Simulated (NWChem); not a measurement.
**Single-point calculation, with input and output: GaH2Br**

System: GaH2Br, SMILES [GaH2][Br].
Method: MP2/def2-SVP, RHF (NWChem 7.3.0).

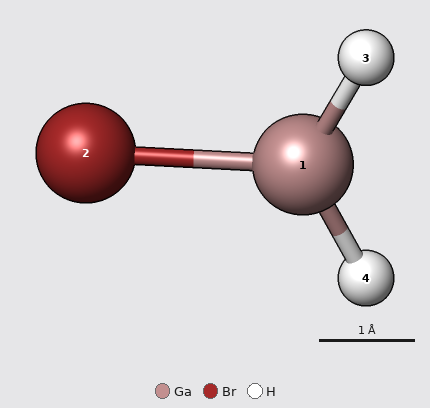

Fig. 1: The structure (ball-and-stick view, seen at a tilt; atoms are numbered from 1 in the order of the input). Sticks mark near contacts. Bond lengths as drawn: Br–Ga 2.29 Å and Ga–H 1.56 Å.

## The input
```
start geom
title "BrGaH2"
memory total 2200 mb

geometry units bohr noautosym nocenter noautoz
  Ga  -0.41211147   0.06651836  -0.17578232
  Br   3.53212489  -0.57050832   1.50739674
  H   -2.52822679  -1.69036002   0.86715752
  H   -0.59180553   2.19434998  -2.19873414
end

basis spherical bse
  * library def2-SVP
end

scf
  nopen 0
  rhf
  thresh 1e-08
  maxiter 80
  noprint "final vectors analysis"
end

mp2
  freeze core 18
  tight
end

task mp2
```

Launched with:
```bash
nwchem geom.nw > geom.out
```

## The program's output
```
Northwest Computational Chemistry Package (NWChem) 7.3.0
             --------------------------------------------------------

           Job information
           ---------------

    nwchem branch   = 7.3.0
    use scalapack   = T
    input           = geom.nw
    prefix          = geom.
    data base       = ./geom.db
    status          = startup
    nproc           =        1

           Memory information
           ------------------

    heap     =     72089598 doubles =      550.0 Mbytes
    stack    =     72089595 doubles =      550.0 Mbytes
    global   =    144179200 doubles =     1100.0 Mbytes (distinct from heap & stack)
    total    =    288358393 doubles =     2200.0 Mbytes
    verify   = yes
    hardfail = no

           Directory information
           ---------------------

  0 permanent = .
  0 scratch   = .

                                NWChem Input Module
                                -------------------

                                      BrGaH2
                                      ------

                             Geometry "geometry" -> ""
                             -------------------------

 Output coordinates in a.u. (scale by  1.000000000 to convert to a.u.)

  No.       Tag          Charge          X              Y              Z
 ---- ---------------- ---------- -------------- -------------- --------------
    1 Ga                  31.0000    -0.41211147     0.06651836    -0.17578232
    2 Br                  35.0000     3.53212489    -0.57050832     1.50739674
    3 H                    1.0000    -2.52822679    -1.69036002     0.86715752
    4 H                    1.0000    -0.59180553     2.19434998    -2.19873414

      Atomic Mass
      -----------

      Ga                68.925700
      Br                79.916500
      H                  1.007825

 Effective nuclear repulsion energy (a.u.)     282.8277153246

            Nuclear Dipole moment (a.u.)
            ----------------------------
        X                 Y               Z
 ---------------- ---------------- ----------------
   107.7288832600   -17.4017320800    45.9780573600

            XYZ format geometry
            -------------------
     4
 geometry
 Ga                   -0.21808001     0.03520000    -0.09302000
 Br                    1.86912013    -0.30190002     0.79768006
 H                    -1.33788010    -0.89450007     0.45888003
 H                    -0.31317002     1.16120009    -1.16352008

 ==============================================================================
                                internuclear distances
 ------------------------------------------------------------------------------
       center one      |      center two      | atomic units |       a.u.
 ------------------------------------------------------------------------------
    2 Br               |   1 Ga               |     4.33542  |     4.33542
    3 H                |   1 Ga               |     2.94148  |     2.94148
    4 H                |   1 Ga               |     2.94148  |     2.94148
 ------------------------------------------------------------------------------
                         number of included internuclear distances:          3
 ==============================================================================

 ==============================================================================
                                 internuclear angles
 ------------------------------------------------------------------------------
        center 1       |       center 2       |       center 3       |  degrees
 ------------------------------------------------------------------------------
    2 Br               |   1 Ga               |   3 H                |   115.41
    2 Br               |   1 Ga               |   4 H                |   115.40
    3 H                |   1 Ga               |   4 H                |   129.19
 ------------------------------------------------------------------------------
                            number of included internuclear angles:          3
 ==============================================================================

 Summary of "ao basis" -> "" (spherical)
 ------------------------------------------------------------------------------
       Tag                 Description            Shells   Functions and Types
 ---------------- ------------------------------  ------  ---------------------
 *                          def2-SVP                  on all atoms

                      Basis "ao basis" -> "ao basis" (spherical)
                      -----
  [basis functions not shown]

 Summary of "ao basis" -> "ao basis" (spherical)
 ------------------------------------------------------------------------------
       Tag                 Description            Shells   Functions and Types
 ---------------- ------------------------------  ------  ---------------------
 Ga                         def2-SVP                12       32   5s4p3d
 Br                         def2-SVP                12       32   5s4p3d
 H                          def2-SVP                 3        5   2s1p

                                 NWChem SCF Module
                                 -----------------

                                      BrGaH2

  ao basis        = "ao basis"
  functions       =    74
  atoms           =     4
  closed shells   =    34
  open shells     =     0
  charge          =   0.00
  wavefunction    = RHF
  input vectors   = atomic
  output vectors  = ./geom.movecs
  use symmetry    = F
  symmetry adapt  = F

 Summary of "ao basis" -> "ao basis" (spherical)
 ------------------------------------------------------------------------------
       Tag                 Description            Shells   Functions and Types
 ---------------- ------------------------------  ------  ---------------------
 Ga                         def2-SVP                12       32   5s4p3d
 Br                         def2-SVP                12       32   5s4p3d
 H                          def2-SVP                 3        5   2s1p

 Forming initial guess at       0.1s

      Superposition of Atomic Density Guess
      -------------------------------------

 Sum of atomic energies:       -4496.06022760

      Non-variational initial energy
      ------------------------------

 Total energy =   -4496.352978
 1-e energy   =   -6831.902242
 2-e energy   =    2052.721549
 HOMO         =      -0.341877
 LUMO         =      -0.003243

 Starting SCF solution at       0.5s

 ----------------------------------------------
         Quadratically convergent ROHF

 Convergence threshold     :          1.000E-08
 Maximum no. of iterations :           80
 Final Fock-matrix accuracy:          1.000E-10
 ----------------------------------------------

              iter       energy          gnorm     gmax       time
             ----- ------------------- --------- --------- --------
                 1    -4496.2866607916  4.91D-01  1.77D-01      1.0
                 2    -4496.3100380153  1.94D-01  5.47D-02      2.1
                 3    -4496.3127372556  1.12D-02  2.51D-03      3.5
                 4    -4496.3127486786  1.05D-04  3.25D-05      5.9
                 5    -4496.3127486806  5.88D-09  1.55D-09     10.3

       Final RHF  results
       ------------------

         Total SCF energy =  -4496.312748680563
      One-electron energy =  -6833.041071154460
      Two-electron energy =   2053.900607149316
 Nuclear repulsion energy =    282.827715324581

        Time for solution =      9.8s

             Final eigenvalues
             -----------------

              1
    1 -489.9536
    2 -378.8235
    3  -65.1223
    4  -58.4938
    5  -58.4932
    6  -58.4930
    7  -48.1933
    8  -42.5352
    9  -42.5325
   10  -42.5313
   11   -9.8135
   12   -7.4275
   13   -7.4232
   14   -7.4222
   15   -6.4335
   16   -4.5320
   17   -4.5271
   18   -4.5238
   19   -3.1691
   20   -3.1677
   21   -3.1665
   22   -3.1623
   23   -3.1622
   24   -1.2439
   25   -1.2409
   26   -1.2358
   27   -1.2343
   28   -1.2339
   29   -0.9852
   30   -0.6049
   31   -0.4720
   32   -0.4498
   33   -0.4173
   34   -0.3998
   35    0.0348
   36    0.1243
   37    0.1418
   38    0.1977
   39    0.2142
   40    0.3731
   41    0.3831
   42    0.3975
   43    0.4672
   44    0.4822

 center of mass
 --------------
 x =   1.66199863 y =  -0.26846644 z =   0.70932972

 moments of inertia (a.u.)
 ------------------
         136.621550715303          92.620070704173        -251.748415101799
          92.620070704173         712.272043568643          47.144492684704
        -251.748415101799          47.144492684704         622.001972186668

  Mulliken analysis of the total density
  --------------------------------------

    Atom       Charge   Shell Charges
 -----------   ------   -------------------------------------------------------
    1 Ga  31    30.29   2.00  2.00  2.00  0.92  0.09  6.00  5.98  0.85  0.34  8.12  1.82  0.18
    2 Br  35    35.37   2.00  2.00  2.00  1.33  0.63  6.00  5.99  2.31  3.11  8.23  1.73  0.06
    3 H    1     1.17   0.70  0.46  0.01
    4 H    1     1.17   0.70  0.46  0.01

       Multipole analysis of the density wrt the origin
       ------------------------------------------------

     L   x y z        total         open         nuclear
     -   - - -        -----         ----         -------
     0   0 0 0     -0.000000      0.000000     68.000000

     1   1 0 0     -0.745249      0.000000    107.728883
     1   0 1 0      0.120308      0.000000    -17.401732
     1   0 0 1     -0.317939      0.000000     45.978057

     2   2 0 0    -30.019849      0.000000    448.663795
     2   1 1 0     -0.378387      0.000000    -68.403550
     2   1 0 1     -1.072571      0.000000    187.705525
     2   0 2 0    -27.244791      0.000000     19.201445
     2   0 1 1      2.087047      0.000000    -36.752459
     2   0 0 2    -27.113503      0.000000     86.072849

                   NWChem MP2 Semi-direct Energy/Gradient Module
                   ---------------------------------------------

                                      BrGaH2

  Basis functions       =     74
  Molecular orbitals    =     74
  Frozen core           =     18
  Frozen virtuals       =      0
  Active alpha occupied =     16
  Active beta occupied  =     16
  Active alpha virtual  =     40
  Active beta virtual   =     40
  Use MO symmetry       = F
  Use skeleton AO sym   = F

  AO/Fock/Back tols     =   1.0D-11  1.0D-11  1.0D-11

 GA uses MA = F    GA memory limited = T

 Available:
  local mem=  1.26D+08
 global mem=  1.44D+08
 local disk=  0.00D+00
   1 passes of  16:        3145728                      27491                   5801954.
   1 passes of  16: M    126153107           G      144168248           F     123007379.

 Semi-direct pass number   1 of   1  for RHF alpha+beta  at       10.3s
 Done moints_semi at       12.0s
 Done maket at       12.0s
 Done multipass loop at       12.0s

          -------------------------------------------
          SCF energy               -4496.312748680563
          Correlation energy          -0.444863302920
          Singlet pairs               -0.237850294571
          Triplet pairs               -0.207013008348
          Total MP2 energy         -4496.757611983483
          -------------------------------------------

          ---------------------------------------------------
                    Spin Component Scaled (SCS) MP2
          Same spin pairs                     -0.138008672232
          Same spin scaling factor             0.333333333333
          Opposite spin pairs                 -0.306854630687
          Opposite spin scaling fact.          1.200000000000
          SCS-MP2 correlation energy          -0.414228447569
          Total SCS-MP2 energy             -4496.726977128132
          ---------------------------------------------------

 -----------------------
 Task  times  cpu:       12.0s     wall:       12.0s
 Total times  cpu:       12.0s     wall:       12.0s
```

## Key numbers

```tsv
quantity	value
outcome	converged
total energy	−4496.757612 hartree
SCF energy	−4496.312749 hartree
correlation energy	−0.444863 hartree
basis functions	74
hardware	1 thread of Intel Xeon (Sapphire Rapids), 16 GiB of memory available, shared host
wall time	13 s
peak memory	0.16 GiB
```
